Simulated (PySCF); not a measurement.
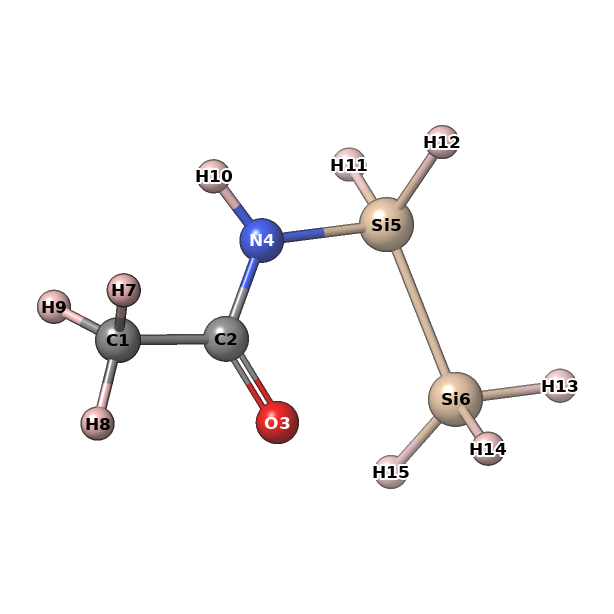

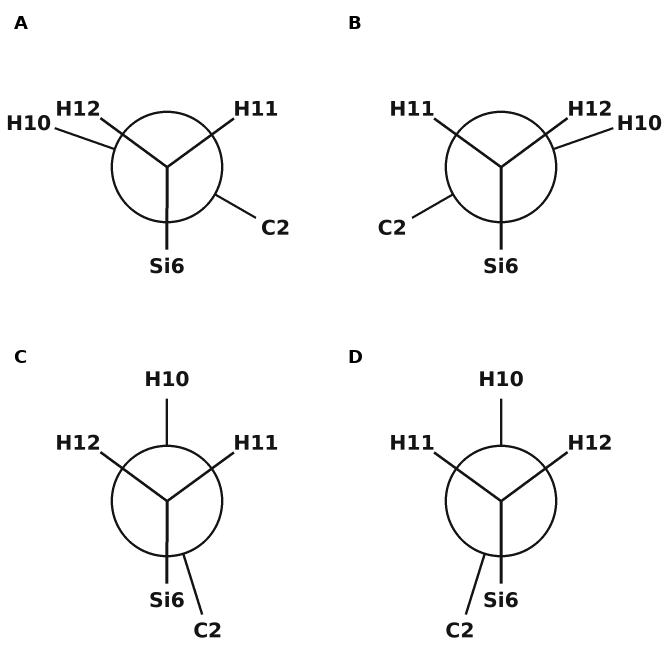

Depth is shown by fading: the farther an atom, the more it takes the colour of the background. Bonds that would overlap in a projection are set slightly apart. Geometry: an end point of a reaction path computed with GFN2-xTB.

> Which Newman projection shows the view along Si5–N4, with Si5 in front?

C. The torsion angle Si6–Si5–N4–C2 is 0°, synperiplanar (eclipsed).

Timing: the PBE0/pcSseg-1 NMR shielding run behind this (15 atoms in its input) took 41 s of wall time on one thread of Arm Neoverse N1, with a peak memory of 0.74 GiB. The host was shared with other jobs, which can slow a run.
